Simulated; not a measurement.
**Run report: SiNH₆OF, geometry relaxation**

- system: SiNH₆OF
- method: RKS PBE0-D4/def2-SVP

The input holds or restrains some coordinates. Figures and captions count atoms from 1; the log counts them from 0 in places.

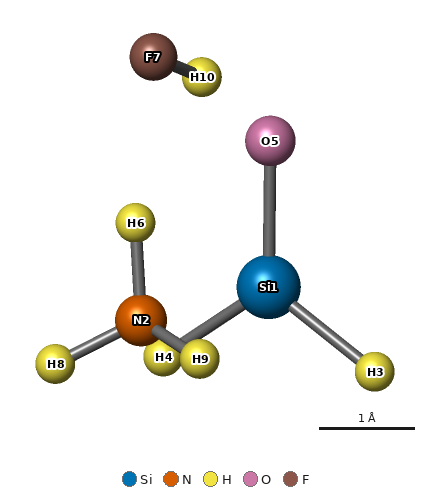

**Figure 1.** The input geometry (ball-and-stick view, seen at a tilt; atoms are numbered from 1 in the order of the input). Bond lengths as drawn: F–H 0.98 Å, H–N 1.02 to 1.03 Å, H–Si 1.49 Å and O–Si 1.55 Å.

### The input
```yaml
crystal:
  periodic: [false, false, false]
  atoms:
    - { symbol: Si, position_ang: [-1.009794, 0.974151, -0.867702] }
    - { symbol: "N", position_ang: [0.280412, -1.397589, 0.209735] }
    - { symbol: H, position_ang: [-0.812758, 0.497861, -2.263692] }
    - { symbol: H, position_ang: [-2.300069, 0.525094, -0.276877] }
    - { symbol: O, position_ang: [0.002247, 1.88604, -0.127249] }
    - { symbol: H, position_ang: [0.86711, -0.75837, 0.762931] }
    - { symbol: F, position_ang: [1.544406, 0.790854, 1.435295] }
    - { symbol: H, position_ang: [-0.351475, -1.96401, 0.770169] }
    - { symbol: H, position_ang: [0.793707, -1.906081, -0.506] }
    - { symbol: H, position_ang: [0.986217, 1.35195, 0.863391] }
basis:
  gaussian: { orbitals: def2-SVP }
hamiltonian:
  xc: pbe0
  dispersion: d4
output:
  forces: true
relax:
  f_tol: 0.02
  max_steps: 50
  escape_saddle: false
  constraints: [{ distance: [1, 5] }, { distance: [0, 1] }]
scf:
  lower_state_search: "off"
```

Run as:
```bash
dft run input.yaml --threads 1 --pin off --max-ram 2560MiB --backend cpu --events-out ev --progress --plain --runs-dir out
```

### Output
```
The last accepted step is kept in [file] (removed where the run ends without a failure and the disk answers)
Engine: dft, aarch64-unknown-linux-gnu
Functional definition: PBE0
  parameter a = 0.25
  parameter kappa = 0.804
  parameter beta = 0.06672455060314922
  exchange = (1 - a)*pbe_x(kappa = kappa, mu = beta*pi^2/3) + a*exact_x
  correlation = pbe_c(beta = beta)
these checks for a lower state are left out or cut short: stability, starts, cluster_reference, orbital_swaps, neighbouring_geometries, increment
941 factors; integrals over basis functions are off by at most 3.7e-4 eV
mean field evaluation 1: about -14202.4265 eV, gradient 7.2e1 eV
mean field evaluation 2: about -14165.3094 eV, gradient 1.5e2 eV
mean field evaluation 4: about -14212.1072 eV, gradient 8.0e0 eV
mean field evaluation 8: about -14212.2431 eV, gradient 1.9e-1 eV
mean field evaluation 16: about -14212.2431 eV, gradient 3.6e-6 eV
mean field -14212.24313538 eV, -522.2903018209 hartree, gradient 3.6e-6 eV, S^2 0.000000; 0 other end points of the search recorded, 0 dependent functions left out
the calculation of the forces begins
reference -14212.24316022 eV, -522.2903027335 hartree; 22, 22 occupied and 68, 68 virtual orbitals, 941 factors
relax step   1: F+E_penalty+E_count = -14212.37358896 eV  Δ(F+E_penalty+E_count) = +0.000e0 eV  max|allowed force component| = 3.620e-1 eV/Å  Δτ_max = 0.0000 Å  (14 SCF iters, accepted)
  distance N 1 - H 5 held at 1.029000 Å   reaction = -1.6053e-2 eV/Å
  distance Si 0 - N 1 held at 2.907001 Å   reaction = +1.7538e0 eV/Å
these checks for a lower state are left out or cut short: stability, starts, cluster_reference, orbital_swaps, neighbouring_geometries, increment
941 factors; integrals over basis functions are off by at most 4.6e-4 eV
mean field -14212.24828558 eV, -522.2904910871 hartree, gradient 8.2e-7 eV, S^2 0.000000; 0 other end points of the search recorded, 0 dependent functions left out
the calculation of the forces begins
reference -14212.24831055 eV, -522.2904920050 hartree; 22, 22 occupied and 68, 68 virtual orbitals, 941 factors
relax step   2: F+E_penalty+E_count = -14212.37615013 eV  Δ(F+E_penalty+E_count) = -2.561e-3 eV  max|allowed force component| = 5.032e-1 eV/Å  Δτ_max = 0.1722 Å  (20 SCF iters, accepted)
  distance N 1 - H 5 held at 1.029000 Å   reaction = -2.7458e-2 eV/Å
  distance Si 0 - N 1 held at 2.907001 Å   reaction = +7.7159e-1 eV/Å
these checks for a lower state are left out or cut short: stability, starts, cluster_reference, orbital_swaps, neighbouring_geometries, increment
941 factors; integrals over basis functions are off by at most 4.2e-4 eV
mean field -14212.31193131 eV, -522.2928300246 hartree, gradient 2.3e-6 eV, S^2 0.000000; 0 other end points of the search recorded, 0 dependent functions left out
the calculation of the forces begins
reference -14212.31195651 eV, -522.2928309506 hartree; 22, 22 occupied and 68, 68 virtual orbitals, 941 factors
relax step   3: F+E_penalty+E_count = -14212.44078037 eV  Δ(F+E_penalty+E_count) = -6.463e-2 eV  max|allowed force component| = 3.089e-1 eV/Å  Δτ_max = 0.1032 Å  (19 SCF iters, accepted)
  distance N 1 - H 5 held at 1.029000 Å   reaction = -1.3251e-1 eV/Å
  distance Si 0 - N 1 held at 2.907001 Å   reaction = +1.0949e0 eV/Å
these checks for a lower state are left out or cut short: stability, starts, cluster_reference, orbital_swaps, neighbouring_geometries, increment
941 factors; integrals over basis functions are off by at most 4.0e-4 eV
mean field evaluation 32: about -14212.2836 eV, gradient 3.0e0 eV
mean field -14212.31819797 eV, -522.2930603202 hartree, gradient 1.1e-6 eV, S^2 0.000000; 0 other end points of the search recorded, 0 dependent functions left out
the calculation of the forces begins
reference -14212.31822316 eV, -522.2930612457 hartree; 22, 22 occupied and 68, 68 virtual orbitals, 941 factors
relax step   4: F+E_penalty+E_count = -14212.44726717 eV  Δ(F+E_penalty+E_count) = -6.487e-3 eV  max|allowed force component| = 5.821e-1 eV/Å  Δτ_max = 0.0394 Å  (21 SCF iters, accepted)
  distance N 1 - H 5 held at 1.029000 Å   reaction = +3.3196e-3 eV/Å
  distance Si 0 - N 1 held at 2.907001 Å   reaction = +1.1299e0 eV/Å
these checks for a lower state are left out or cut short: stability, starts, cluster_reference, orbital_swaps, neighbouring_geometries, increment
941 factors; integrals over basis functions are off by at most 4.0e-4 eV
mean field -14212.32873871 eV, -522.2934476853 hartree, gradient 9.9e-7 eV, S^2 0.000000; 0 other end points of the search recorded, 0 dependent functions left out
the calculation of the forces begins
reference -14212.32876388 eV, -522.2934486102 hartree; 22, 22 occupied and 68, 68 virtual orbitals, 941 factors
relax step   5: F+E_penalty+E_count = -14212.45765005 eV  Δ(F+E_penalty+E_count) = -1.038e-2 eV  max|allowed force component| = 1.322e-1 eV/Å  Δτ_max = 0.0334 Å  (21 SCF iters, accepted)
  distance N 1 - H 5 held at 1.029000 Å   reaction = -2.8844e-2 eV/Å
  distance Si 0 - N 1 held at 2.907001 Å   reaction = +1.1704e0 eV/Å
these checks for a lower state are left out or cut short: stability, starts, cluster_reference, orbital_swaps, neighbouring_geometries, increment
941 factors; integrals over basis functions are off by at most 4.0e-4 eV
mean field -14212.33359771 eV, -522.2936262502 hartree, gradient 1.1e-6 eV, S^2 0.000000; 0 other end points of the search recorded, 0 dependent functions left out
the calculation of the forces begins
reference -14212.33362297 eV, -522.2936271783 hartree; 22, 22 occupied and 68, 68 virtual orbitals, 941 factors
relax step   6: F+E_penalty+E_count = -14212.46213184 eV  Δ(F+E_penalty+E_count) = -4.482e-3 eV  max|allowed force component| = 5.360e-2 eV/Å  Δτ_max = 0.0304 Å  (21 SCF iters, accepted)
  distance N 1 - H 5 held at 1.029000 Å   reaction = +3.2278e-2 eV/Å
  distance Si 0 - N 1 held at 2.907001 Å   reaction = +1.1070e0 eV/Å
these checks for a lower state are left out or cut short: stability, starts, cluster_reference, orbital_swaps, neighbouring_geometries, increment
941 factors; integrals over basis functions are off by at most 4.0e-4 eV
mean field -14212.33385537 eV, -522.2936357190 hartree, gradient 9.4e-7 eV, S^2 0.000000; 0 other end points of the search recorded, 0 dependent functions left out
the calculation of the forces begins
reference -14212.33388063 eV, -522.2936366473 hartree; 22, 22 occupied and 68, 68 virtual orbitals, 941 factors
relax step   7: F+E_penalty+E_count = -14212.46239319 eV  Δ(F+E_penalty+E_count) = -2.613e-4 eV  max|allowed force component| = 5.641e-3 eV/Å  Δτ_max = 0.0114 Å  (15 SCF iters, accepted)
  distance N 1 - H 5 held at 1.029000 Å   reaction = +2.5980e-2 eV/Å
  distance Si 0 - N 1 held at 2.907001 Å   reaction = +1.1015e0 eV/Å
```

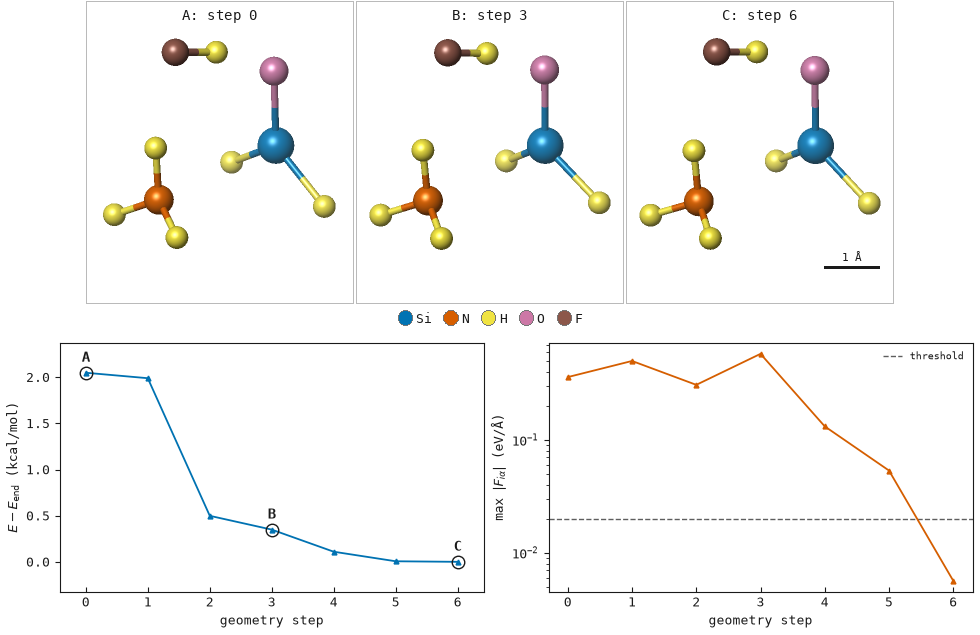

**Figure 2.** Frames of the restrained relaxation (ball-and-stick view, seen at a tilt) above the curves, on which the letters mark them (the first geometry is step 0 here and step 1 in the log).

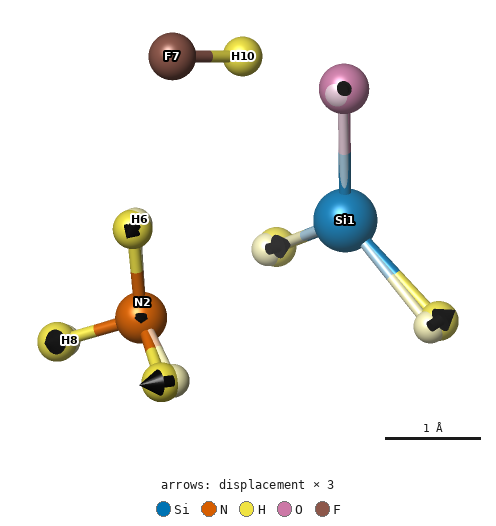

**Figure 3.** Start (faint) and end (solid) with the displacements as black arrows, magnified 3 times (ball-and-stick view, seen at a tilt). The two geometries are laid on each other by the best rigid fit. After 6 geometry steps the energy has fallen by 2.05 kcal/mol. Largest force component: 0.36 eV/Å at the start, 0.0056 eV/Å at the end. H9 moves most after the best rigid fit: 0.13 Å. By element the largest moves are H 0.13 Å, O 0.05 Å, N 0.03 Å, F 0.03 Å, Si 0.01 Å. Distances before and after: F7–H10 0.976 → 0.969 Å. Among the angles that change: H8–N2–H9 115.0° → 108.6°, H6–N2–H8 113.8° → 109.1°. (Atoms are counted from 1 in the order of the input.)

```
Total energy: -14212.46241845 eV, -522.2983603250 hartree
Atom 0 at    -1.010681     0.968553    -0.866117 Å, force     0.481128    -0.906413     0.405449 eV/Å
Atom 1 at     0.262649    -1.420112     0.193865 Å, force    -0.466078     0.918181    -0.387736 eV/Å
Atom 2 at    -0.850585     0.606931    -2.299314 Å, force     0.000281    -0.002202    -0.003614 eV/Å
Atom 3 at    -2.349194     0.605996    -0.328981 Å, force    -0.002217     0.001979    -0.002130 eV/Å
Atom 4 at    -0.033686     1.914623    -0.129619 Å, force     0.002769    -0.002394     0.001531 eV/Å
Atom 5 at     0.879330    -0.821012     0.759219 Å, force    -0.016956    -0.013696    -0.015900 eV/Å
Atom 6 at     1.552630     0.809901     1.419366 Å, force    -0.004246     0.003890    -0.004095 eV/Å
Atom 7 at    -0.266665    -2.029712     0.812090 Å, force     0.002449    -0.001375     0.000661 eV/Å
Atom 8 at     0.831586    -1.996465    -0.421146 Å, force    -0.002648     0.003962     0.000193 eV/Å
Atom 9 at     0.984618     1.361197     0.860639 Å, force     0.005517    -0.001930     0.005641 eV/Å
Dipole moment:    -0.530869    -0.730817    -0.441587 e Å
Checks for a lower state left out: stability, starts, cluster_reference, orbital_swaps, neighbouring_geometries, increment
```

### Trajectory as extended XYZ (Å, eV, eV/Å), 7 frames, from step=1 to step=7
```
10
Properties=species:S:1:pos:R:3:forces:R:3 step=1 energy=-14212.37359
Si   -1.0098    0.9742   -0.8677    0.9364  -1.4297   0.7731
N     0.2804   -1.3976    0.2097   -0.8180   1.2484  -0.6922
H    -0.8128    0.4979   -2.2637   -0.1045   0.2337  -0.0629
H    -2.3001    0.5251   -0.2769   -0.0895   0.2304  -0.0966
O     0.0022    1.8860   -0.1272   -0.2913   0.1749  -0.2446
H     0.8671   -0.7584    0.7629    0.0383  -0.2626   0.0275
F     1.5444    0.7909    1.4353   -0.0719   0.1440  -0.0765
H    -0.3515   -1.9640    0.7702    0.3599  -0.0912  -0.1042
H     0.7937   -1.9061   -0.5060   -0.0642  -0.1135   0.3620
H     0.9862    1.3519    0.8634    0.1048  -0.1343   0.1144
10
Properties=species:S:1:pos:R:3:forces:R:3 step=2 energy=-14212.37615
Si   -0.9596    0.9235   -0.8270   -0.0444  -0.1682   0.0094
N     0.2830   -1.4908    0.2112   -0.7048   1.0892  -0.5864
H    -0.8573    0.6463   -2.3026    0.1244  -0.1733   0.3394
H    -2.3545    0.6616   -0.3267    0.3551  -0.1864   0.0231
O    -0.0333    1.9645   -0.1339   -0.0447  -0.5032  -0.0448
H     0.8447   -0.8052    0.7340    0.1552  -0.2410   0.1317
F     1.5151    0.8214    1.3910   -0.0420   0.0362  -0.0284
H    -0.2584   -2.0933    0.8310    0.1953   0.1406  -0.0911
H     0.8555   -2.0448   -0.4248   -0.0593   0.1101   0.1992
H     0.9647    1.4167    0.8479    0.0651  -0.1041   0.0481
10
Properties=species:S:1:pos:R:3:forces:R:3 step=3 energy=-14212.44078
Si   -1.0023    0.9444   -0.8598    0.6410  -0.5813   0.5191
N     0.2993   -1.4193    0.2215   -0.7909   0.8079  -0.6134
H    -0.8574    0.6003   -2.3074   -0.0075  -0.0344   0.1555
H    -2.3581    0.6206   -0.3190    0.1450  -0.0444  -0.0515
O    -0.0245    1.9138   -0.1367   -0.2326  -0.2439  -0.1782
H     0.9195   -0.8351    0.7985   -0.0428  -0.0673  -0.0259
F     1.5328    0.8016    1.4151   -0.0428   0.1190  -0.0423
H    -0.3032   -2.0168    0.7899    0.2963   0.1116  -0.0891
H     0.8228   -1.9766   -0.4536   -0.0470   0.0680   0.2487
H     0.9711    1.3670    0.8514    0.0813  -0.1350   0.0771
10
Properties=species:S:1:pos:R:3:forces:R:3 step=4 energy=-14212.44727
Si   -0.9992    0.9633   -0.8576    0.4369  -0.8492   0.3854
N     0.2760   -1.4191    0.2141   -0.5483   0.9736  -0.5197
H    -0.8426    0.6144   -2.2961    0.0183  -0.0241   0.0276
H    -2.3442    0.6054   -0.3309    0.0210  -0.0127   0.0056
O    -0.0305    1.9184   -0.1202   -0.1253   0.0096  -0.1264
H     0.9015   -0.8286    0.7788   -0.0384  -0.0504  -0.0286
F     1.5308    0.8124    1.3936    0.5821  -0.5247   0.5635
H    -0.2738   -2.0276    0.8138    0.0472  -0.0155   0.0238
H     0.8159   -1.9826   -0.4376    0.0187  -0.0087   0.0710
H     0.9662    1.3437    0.8422   -0.4122   0.5021  -0.4022
10
Properties=species:S:1:pos:R:3:forces:R:3 step=5 energy=-14212.45765
Si   -1.0042    0.9650   -0.8571    0.5628  -0.8751   0.4199
N     0.2759   -1.4224    0.1975   -0.5971   0.9414  -0.5095
H    -0.8427    0.5956   -2.2890   -0.0111   0.0122   0.0102
H    -2.3415    0.6013   -0.3163    0.0055   0.0069  -0.0042
O    -0.0272    1.9191   -0.1256   -0.1211  -0.0515  -0.0923
H     0.8798   -0.8096    0.7619    0.0112  -0.1014   0.0094
F     1.5407    0.8107    1.4102    0.1303  -0.1322   0.1304
H    -0.2906   -2.0184    0.7968    0.1148   0.0220  -0.0030
H     0.8356   -1.9985   -0.4281   -0.0262   0.0517   0.1080
H     0.9742    1.3571    0.8497   -0.0692   0.1261  -0.0689
10
Properties=species:S:1:pos:R:3:forces:R:3 step=6 energy=-14212.46213
Si   -1.0087    0.9680   -0.8692    0.4331  -0.9349   0.3953
N     0.2621   -1.4196    0.1963   -0.4658   0.9322  -0.3904
H    -0.8543    0.6144   -2.3055   -0.0005  -0.0083   0.0053
H    -2.3424    0.5979   -0.3246   -0.0026   0.0027  -0.0140
O    -0.0332    1.9148   -0.1340    0.0536   0.0264   0.0306
H     0.8805   -0.8230    0.7625   -0.0176  -0.0129  -0.0252
F     1.5519    0.8110    1.4222   -0.0077   0.0009  -0.0076
H    -0.2678   -2.0290    0.8140    0.0001  -0.0082  -0.0043
H     0.8277   -1.9943   -0.4229    0.0050  -0.0062   0.0068
H     0.9843    1.3597    0.8612    0.0023   0.0083   0.0035
10
Properties=species:S:1:pos:R:3:forces:R:3 step=7 energy=-14212.46239
Si   -1.0107    0.9686   -0.8661    0.4811  -0.9064   0.4054
N     0.2626   -1.4201    0.1939   -0.4661   0.9182  -0.3877
H    -0.8506    0.6069   -2.2993    0.0003  -0.0022  -0.0036
H    -2.3492    0.6060   -0.3290   -0.0022   0.0020  -0.0021
O    -0.0337    1.9146   -0.1296    0.0028  -0.0024   0.0015
H     0.8793   -0.8210    0.7592   -0.0170  -0.0137  -0.0159
F     1.5526    0.8099    1.4194   -0.0042   0.0039  -0.0041
H    -0.2667   -2.0297    0.8121    0.0024  -0.0014   0.0007
H     0.8316   -1.9965   -0.4211   -0.0026   0.0040   0.0002
H     0.9846    1.3612    0.8606    0.0055  -0.0019   0.0056
```

### Summary

```tsv
quantity	value
outcome	converged under the restraints of the input
total energy	−14212.4624 eV
mean-field energy	−14212.3339 eV
largest force (length of the vector) at the end, held atoms and coordinates included	1.103 eV/Å
hardware	1 thread of Arm Neoverse V2, 24 GiB of memory available, shared host
wall time	18 s
peak memory	0.15 GiB
```
